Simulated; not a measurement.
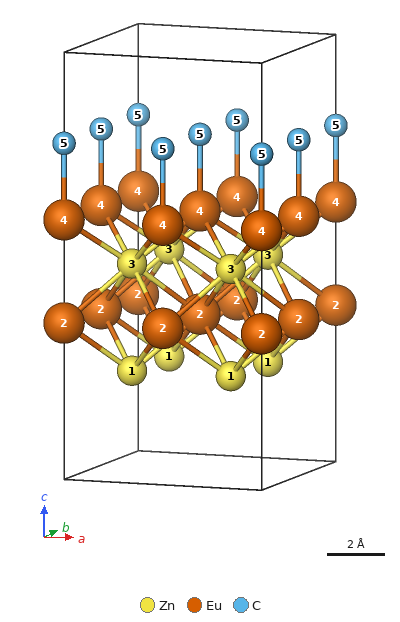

The input geometry (ball-and-stick view of the 2 × 2 repeat of the cell, with the vacuum cut short, seen slightly off an axis; atoms are numbered from 1 in the order of the input). An atom can appear more than once, as a periodic image. Near neighbours in the periodic cell (some may lie outside the picture): Zn has 4 Eu at 3.24 Å; Eu has 8 Zn at 3.24 to 3.30 Å; Zn has 8 Eu at 3.16 to 3.30 Å; Eu has 1 C at 2.74 Å and 4 Zn at 3.16 Å; C has 1 Eu at 2.74 Å.

## Geometry relaxation of Eu$_{2}$Zn$_{2}$C (part 1 of 3)

The run: geometry relaxation of Eu$_{2}$Zn$_{2}$C (slab, 5 atoms in the cell). Method and program: DFT PBE, scalar-relativistic, plane waves, PAW, spin-polarised.

The input holds or restrains some coordinates. Forces given for the steps count only the free coordinates. It belongs to a series of runs on one base structure; here: C over the place (0/4, 0/4) of the surface cell, its height relaxed. Figures and captions count atoms from 1; the log counts them from 0 in places.

What the program printed:
```
Eu: projections on atomic orbitals take those of the free atom [Kr 4d10] 4f7 5s2 5p6 5d0 6s2, of charge +0.00 (hamiltonian.pseudopotentials.projection_atoms); the dataset's partial waves leave at most 1.0e-3 of an orbital's norm unspanned inside its sphere
Engine: dft, aarch64-unknown-linux-gnu
Pseudopotentials: kind: paw
Pseudopotential: Zn, paw, valence charge 12, recommended cutoff 420 eV (normal), Zn.paw
Pseudopotential: Eu, paw, valence charge 17, recommended cutoff 420 eV (normal), Eu.paw
Pseudopotential: C, paw, valence charge 4, recommended cutoff 420 eV (normal), C.paw
Functional definition: PBE
  parameter kappa = 0.804
  parameter beta = 0.06672455060314922
  exchange = pbe_x(kappa = kappa, mu = beta*pi^2/3)
  correlation = pbe_c(beta = beta)
Crystal: 5 atoms, lattice volume = 344.866 Å³
Basis set: ecut = 420 eV, 6691 PW (Γ), exchange–correlation on 54×54×360 points (8 copies of the dense FFT grid, shifted against one another)
Bands: 48, of which v1, the nominal top of the filled ones, is band 31 counted from 1 (30 counted from 0)
Symmetry: 8 space group operations
k-points: 15 of 64
Non-local potential: Zn, projectors of the file, l = 0: 2, l = 1: 2, l = 2: 3, l = 3: 1
Non-local potential: Eu, projectors of the file, l = 0: 3, l = 1: 2, l = 2: 2, l = 3: 3
Non-local potential: C, projectors of the file, l = 0: 2, l = 1: 2, l = 2: 1
PAW form: soft (Blöchl's): semilocal exchange-correlation on the pseudo side does not see the compensation charge
PAW one-centre angular grid: Zn, 590 points (default); XC on 64 Gauss nodes
PAW one-centre angular grid: Eu, 590 points (default); XC on 64 Gauss nodes
PAW one-centre angular grid: C, 110 points (default); XC on 64 Gauss nodes
Initial density: superposition of atomic densities (neutral atoms: chi_scale 0, normalization atom)
Starting moments: Σ|m| = 17.07 μB on 3 of 5 sites
Initial wavefunctions: pseudopotential atomic-orbital guess
Functional: x = pbe(κ = 0.804, μ = 0.2195149727645171), c = pbe(β = 0.06672455060314922)
SCF iter   1: F=—  HF=-24413.359901 eV  |F-HF|=—  |Δ(HF+E_count)|=         —  Δρ=1.50e-1 (↑1.50e-1 ↓1.11e-1)  dr2=2.01e1  dr2_m=5.29e1  M=18.404 μB ∫|m|=18.454 μB  β_m=1.00  ethr=3.10e-3  p=-0.000 e·Å  D=-1.84e-7 V/Å  ΔV_dip=0.00 eV  dr2_dipole=6.98e0  V_vac-E_F(+/−)=6.12/6.12 eV  ⟨swp⟩=8.1  Hψ=6637  notcnv=0
efield: sawtooth ramp at fractional position 0.9942 (placed from the atoms, in the widest stretch of the axis that holds none; the zero of the levels goes with the place), width 0.0400; the density the first Hamiltonian is built on has a dipole p = -0.000 e·Å; the dipole correction subtracts the counter field D = -1.84e-7 V/Å, which shifts the + side's vacuum level by +0.00 eV against the − side's; the planar-averaged density in the ramp window peaks in size at 5.3e-6 e/Å³
preconditioner: auto → LDOS  [metal: Δε(μ)=0.026 eV  Ē_g=8.867 eV  σ=0.100 eV  W_gap=0.15  n_scr=52 (ndim 8)  ℏωp=15.2 eV  f_vac=0.551  D(μ)=2.93/eV (n_scr^D=8)]
spin=Collinear: LDOS preconditioning applied to the charge; magnetization (m = ρ↑ − ρ↓) channel mixes plain (no charge-response kernel on spin).
SCF iter   2: F=—  HF=-24400.312573 eV  |F-HF|=—  |Δ(HF+E_count)|=    1.30e1  Δρ=1.69e-2 (↑1.69e-2 ↓1.30e-2)  dr2=5.46e0  dr2_m=5.72e-1  M=17.841 μB ∫|m|=17.847 μB  β_m=1.00  ethr=3.10e-3  p=-0.095 e·Å  D=-5.00e-2 V/Å  ΔV_dip=1.23 eV  dr2_dipole=2.23e0  V_vac-E_F(+/−)=6.25/5.02 eV  ⟨swp⟩=4.0  Hψ=3975  notcnv=0  defer=83  κ⁻¹=1.0e0(r=1)
SCF iter   3: F=—  HF=-24405.296689 eV  |F-HF|=—  |Δ(HF+E_count)|=    4.98e0  Δρ=4.51e-2 (↑4.51e-2 ↓3.96e-3)  dr2=1.58e1  dr2_m=1.66e0  M=16.469 μB ∫|m|=16.472 μB  β_m=0.30  ethr=3.10e-3  p=-0.197 e·Å  D=-1.03e-1 V/Å  ΔV_dip=2.54 eV  dr2_dipole=3.68e0  V_vac-E_F(+/−)=6.10/3.56 eV  ⟨swp⟩=4.6  Hψ=3002  notcnv=0  defer=102  κ⁻¹=6.2e-2(r=2)
SCF iter   4: F=—  HF=-24410.831173 eV  |F-HF|=—  |Δ(HF+E_count)|=    5.53e0  Δρ=1.28e-2 (↑1.28e-2 ↓4.82e-3)  dr2=1.76e0  dr2_m=1.61e-1  M=17.489 μB ∫|m|=17.492 μB  β_m=0.30  ethr=3.10e-3  p=-0.141 e·Å  D=-7.41e-2 V/Å  ΔV_dip=1.82 eV  dr2_dipole=1.67e-2  V_vac-E_F(+/−)=6.18/4.36 eV  ⟨swp⟩=3.3  Hψ=2807  notcnv=0  defer=79  κ⁻¹=1.4e-2(r=3)
SCF iter   5: F=—  HF=-24413.419161 eV  |F-HF|=—  |Δ(HF+E_count)|=    2.59e0  Δρ=1.13e-2 (↑1.13e-2 ↓3.76e-3)  dr2=1.66e0  dr2_m=1.15e-1  M=17.290 μB ∫|m|=17.292 μB  β_m=0.30  ethr=2.84e-3  p=-0.159 e·Å  D=-8.33e-2 V/Å  ΔV_dip=2.05 eV  dr2_dipole=7.15e-2  V_vac-E_F(+/−)=6.17/4.12 eV  ⟨swp⟩=3.1  Hψ=2578  notcnv=0  defer=75  κ⁻¹=8.3e-4(r=4)
SCF iter   6: F=—  HF=-24415.094416 eV  |F-HF|=—  |Δ(HF+E_count)|=    1.68e0  Δρ=1.85e-2 (↑1.85e-2 ↓4.34e-3)  dr2=3.15e0  dr2_m=2.35e-1  M=17.632 μB ∫|m|=17.635 μB  β_m=1.00  ethr=2.67e-3  p=-0.139 e·Å  D=-7.31e-2 V/Å  ΔV_dip=1.80 eV  dr2_dipole=6.18e-1  V_vac-E_F(+/−)=6.14/4.34 eV  ⟨swp⟩=3.0  Hψ=2620  notcnv=0  defer=78  κ⁻¹=7.9e-4(r=5)
SCF iter   7: F=—  HF=-24415.577409 eV  |F-HF|=—  |Δ(HF+E_count)|=   4.83e-1  Δρ=3.26e-2 (↑3.26e-2 ↓2.61e-3)  dr2=6.71e0  dr2_m=8.28e-1  M=17.016 μB ∫|m|=17.017 μB  β_m=0.30  ethr=2.67e-3  p=-0.191 e·Å  D=-1.00e-1 V/Å  ΔV_dip=2.47 eV  dr2_dipole=8.46e-1  V_vac-E_F(+/−)=6.02/3.55 eV  ⟨swp⟩=3.9  Hψ=3146  notcnv=0  defer=132  κ⁻¹=1.7e-5(r=6)
SCF iter   8: F=—  HF=-24415.678244 eV  |F-HF|=—  |Δ(HF+E_count)|=   1.01e-1  Δρ=1.61e-2 (↑1.61e-2 ↓3.22e-3)  dr2=1.23e0  dr2_m=2.04e-1  M=17.335 μB ∫|m|=17.336 μB  β_m=0.30  ethr=2.67e-3  p=-0.186 e·Å  D=-9.74e-2 V/Å  ΔV_dip=2.40 eV  dr2_dipole=4.98e-3  V_vac-E_F(+/−)=6.14/3.74 eV  ⟨swp⟩=3.4  Hψ=2883  notcnv=0  defer=86  κ⁻¹=1.3e-5(r=7)
SCF iter   9: F=—  HF=-24415.783392 eV  |F-HF|=—  |Δ(HF+E_count)|=   1.05e-1  Δρ=1.71e-2 (↑1.71e-2 ↓2.54e-3)  dr2=1.52e0  dr2_m=2.21e-1  M=17.263 μB ∫|m|=17.264 μB  β_m=0.30  ethr=1.99e-3  p=-0.189 e·Å  D=-9.92e-2 V/Å  ΔV_dip=2.44 eV  dr2_dipole=6.97e-2  V_vac-E_F(+/−)=6.15/3.71 eV  ⟨swp⟩=2.6  Hψ=2033  notcnv=0  defer=78  κ⁻¹=5.4e-6(r=8)
SCF iter  10: F=—  HF=-24415.850498 eV  |F-HF|=—  |Δ(HF+E_count)|=   6.71e-2  Δρ=1.78e-2 (↑1.78e-2 ↓2.58e-3)  dr2=1.71e0  dr2_m=2.24e-1  M=17.268 μB ∫|m|=17.269 μB  β_m=0.30  ethr=1.99e-3  p=-0.187 e·Å  D=-9.82e-2 V/Å  ΔV_dip=2.42 eV  dr2_dipole=4.73e-2  V_vac-E_F(+/−)=6.14/3.72 eV  ⟨swp⟩=1.9  Hψ=1629  notcnv=0  defer=78  κ⁻¹=1.8e-6(r=8)
SCF iter  11: F=—  HF=-24415.864195 eV  |F-HF|=—  |Δ(HF+E_count)|=   1.37e-2  Δρ=1.84e-2 (↑1.84e-2 ↓2.71e-3)  dr2=1.98e0  dr2_m=2.34e-1  M=17.237 μB ∫|m|=17.239 μB  β_m=0.30  ethr=1.99e-3  p=-0.186 e·Å  D=-9.74e-2 V/Å  ΔV_dip=2.40 eV  dr2_dipole=1.01e-1  V_vac-E_F(+/−)=6.13/3.73 eV  ⟨swp⟩=2.0  Hψ=1591  notcnv=0  defer=77  κ⁻¹=1.1e-6(r=8)
SCF iter  12: F=—  HF=-24415.835404 eV  |F-HF|=—  |Δ(HF+E_count)|=   2.88e-2  Δρ=1.81e-2 (↑1.81e-2 ↓2.88e-3)  dr2=1.86e0  dr2_m=2.22e-1  M=17.247 μB ∫|m|=17.249 μB  β_m=0.30  ethr=1.99e-3  p=-0.182 e·Å  D=-9.55e-2 V/Å  ΔV_dip=2.35 eV  dr2_dipole=6.17e-2  V_vac-E_F(+/−)=6.12/3.77 eV  ⟨swp⟩=1.6  Hψ=1577  notcnv=0  defer=82  κ⁻¹=1.8e-6(r=8)
SCF iter  13: F=—  HF=-24415.634033 eV  |F-HF|=—  |Δ(HF+E_count)|=   2.01e-1  Δρ=9.48e-3 (↑9.48e-3 ↓2.20e-3)  dr2=6.37e-1  dr2_m=7.65e-2  M=17.065 μB ∫|m|=17.066 μB  β_m=1.20  ethr=1.99e-3  p=-0.177 e·Å  D=-9.29e-2 V/Å  ΔV_dip=2.29 eV  dr2_dipole=1.37e-1  V_vac-E_F(+/−)=6.00/3.71 eV  ⟨swp⟩=3.7  Hψ=2686  notcnv=0  defer=107
Mixer restart at iter 13: flushing history
spin-set hold released at iteration 13 (site moments contracting): the magnetisation degrees of freedom join the quasi-Newton model from the next iteration; the mixer history was flushed
SCF iter  14: F=—  HF=-24415.615761 eV  |F-HF|=—  |Δ(HF+E_count)|=   1.83e-2  Δρ=6.27e-3 (↑6.27e-3 ↓4.45e-3)  dr2=8.30e-2  dr2_m=8.43e-2  M=17.054 μB ∫|m|=17.056 μB  β_m=0.27  ethr=1.03e-3  p=-0.176 e·Å  D=-9.23e-2 V/Å  ΔV_dip=2.27 eV  dr2_dipole=1.18e-3  V_vac-E_F(+/−)=6.00/3.73 eV  ⟨swp⟩=4.3  Hψ=3093  notcnv=0  defer=95
density mixer auto → msr1: a metal under ldos (density of states about μ 2.66 of a free-electron gas's, 52 screened modes)
SCF iter  15: F=—  HF=-24415.635425 eV  |F-HF|=—  |Δ(HF+E_count)|=   1.97e-2  Δρ=2.81e-3 (↑1.48e-3 ↓2.81e-3)  dr2=6.60e-2  dr2_m=9.02e-3  M=17.099 μB ∫|m|=17.100 μB  β_m=0.44  ethr=1.34e-4  p=-0.176 e·Å  D=-9.25e-2 V/Å  ΔV_dip=2.28 eV  dr2_dipole=1.22e-3  V_vac-E_F(+/−)=6.02/3.74 eV  ⟨swp⟩=2.8  Hψ=1979  notcnv=0  defer=93
SCF iter  16: F=—  HF=-24415.651304 eV  |F-HF|=—  |Δ(HF+E_count)|=   1.59e-2  Δρ=3.47e-3 (↑3.47e-3 ↓1.96e-3)  dr2=5.23e-2  dr2_m=1.98e-2  M=17.088 μB ∫|m|=17.089 μB  β_m=0.47  ethr=1.06e-4  p=-0.178 e·Å  D=-9.33e-2 V/Å  ΔV_dip=2.30 eV  dr2_dipole=1.01e-2  V_vac-E_F(+/−)=6.03/3.74 eV  ⟨swp⟩=2.9  Hψ=1860  notcnv=0  defer=97
SCF iter  17: F=—  HF=-24415.653007 eV  |F-HF|=—  |Δ(HF+E_count)|=   1.70e-3  Δρ=7.21e-4 (↑5.18e-4 ↓7.21e-4)  dr2=9.83e-3  dr2_m=6.96e-4  M=17.111 μB ∫|m|=17.112 μB  β_m=0.66  ethr=8.44e-5  p=-0.179 e·Å  D=-9.40e-2 V/Å  ΔV_dip=2.31 eV  dr2_dipole=2.85e-3  V_vac-E_F(+/−)=6.05/3.73 eV  ⟨swp⟩=1.8  Hψ=1771  notcnv=0  defer=89
SCF iter  18: F=—  HF=-24415.653152 eV  |F-HF|=—  |Δ(HF+E_count)|=   1.45e-4  Δρ=4.52e-4 (↑4.52e-4 ↓1.82e-4)  dr2=2.27e-3  dr2_m=2.14e-4  M=17.087 μB ∫|m|=17.088 μB  β_m=0.64  ethr=1.59e-5  p=-0.180 e·Å  D=-9.47e-2 V/Å  ΔV_dip=2.33 eV  dr2_dipole=6.43e-4  V_vac-E_F(+/−)=6.04/3.71 eV  ⟨swp⟩=1.6  Hψ=1443  notcnv=0  defer=89
SCF iter  19: F=—  HF=-24415.653244 eV  |F-HF|=—  |Δ(HF+E_count)|=   9.16e-5  Δρ=4.88e-4 (↑4.88e-4 ↓9.60e-5)  dr2=3.17e-3  dr2_m=2.02e-4  M=17.090 μB ∫|m|=17.091 μB  β_m=0.60  ethr=3.66e-6  p=-0.180 e·Å  D=-9.46e-2 V/Å  ΔV_dip=2.33 eV  dr2_dipole=9.39e-4  V_vac-E_F(+/−)=6.04/3.71 eV  ⟨swp⟩=2.4  Hψ=2079  notcnv=0  defer=89
SCF iter  20: F=—  HF=-24415.653220 eV  |F-HF|=—  |Δ(HF+E_count)|=   2.42e-5  Δρ=3.82e-4 (↑3.82e-4 ↓7.75e-5)  dr2=1.31e-3  dr2_m=1.26e-4  M=17.092 μB ∫|m|=17.093 μB  β_m=0.59  ethr=3.66e-6  p=-0.180 e·Å  D=-9.45e-2 V/Å  ΔV_dip=2.33 eV  dr2_dipole=2.68e-4  V_vac-E_F(+/−)=6.04/3.71 eV  ⟨swp⟩=1.0  Hψ=1393  notcnv=0  defer=89
SCF iter  21: F=—  HF=-24415.653191 eV  |F-HF|=—  |Δ(HF+E_count)|=   2.84e-5  Δρ=1.78e-4 (↑1.78e-4 ↓6.13e-5)  dr2=2.42e-4  dr2_m=2.09e-5  M=17.091 μB ∫|m|=17.092 μB  β_m=0.59  ethr=2.11e-6  p=-0.180 e·Å  D=-9.43e-2 V/Å  ΔV_dip=2.32 eV  dr2_dipole=1.66e-5  V_vac-E_F(+/−)=6.04/3.71 eV  ⟨swp⟩=1.0  Hψ=1357  notcnv=0  defer=89
SCF iter  22: F=—  HF=-24415.653179 eV  |F-HF|=—  |Δ(HF+E_count)|=   1.18e-5  Δρ=7.13e-5 (↑7.13e-5 ↓3.83e-5)  dr2=7.01e-5  dr2_m=5.18e-6  M=17.090 μB ∫|m|=17.092 μB  β_m=0.79  ethr=3.90e-7  p=-0.180 e·Å  D=-9.42e-2 V/Å  ΔV_dip=2.32 eV  dr2_dipole=2.41e-5  V_vac-E_F(+/−)=6.03/3.71 eV  ⟨swp⟩=1.5  Hψ=1466  notcnv=0  defer=89
SCF iter  23: F=-24415.653182 eV  HF=-24415.653183 eV  |F-HF|=1.12e-6  |Δ(HF+E_count)|=   3.82e-6  Δρ=1.91e-5 (↑1.58e-5 ↓1.91e-5)  dr2=2.17e-6  dr2_m=7.06e-7  M=17.089 μB ∫|m|=17.090 μB  ethr=1.61e-8  p=-0.180 e·Å  D=-9.43e-2 V/Å  ΔV_dip=2.32 eV  dr2_dipole=2.87e-7  V_vac-E_F(+/−)=6.03/3.71 eV  ⟨swp⟩=22.6  Hψ=15385  notcnv=0
SCF 1 converged in 23 iterations: F = -24415.653182 eV  dr2 = 2.17e-6
  greatest PAW one-centre occupation: 1.001 electrons in one spin orbital (limit 2), on the Eu atom at site 1 (counted from 0), in its partial waves of l = 0
relax step   1: F+E_penalty+E_count = -24415.65318217 eV  Δ(F+E_penalty+E_count) = +0.000e0 eV  max|allowed force component| = 1.073e0 eV/Å  Δτ_max = 0.0000 Å  (23 SCF iters, dr2 threshold 1.00e-5 eV, accepted)
Initial density: handed on by an earlier stage of this run
Starting moments: Σ|m| = 17.07 μB on 3 of 5 sites; this step starts from the density that it was given
Initial wavefunctions: those handed on with the density
iter 1 solved again at ethr=6.49e-4 eV; its pass at ethr=3.10e-3 eV (dr2=4.03e-1 eV) is discarded
```

The PBE relaxation behind this (5 atoms in its input) needed 89 s of wall time on 4 threads of Arm Neoverse V1, with a peak memory of 0.98 GiB. Command: `dft run input.yaml --threads 4 --pin off --max-ram 10240MiB --backend cpu --events-out ev --progress --plain --runs-dir out`. The host was shared with other jobs. The program was a development build.
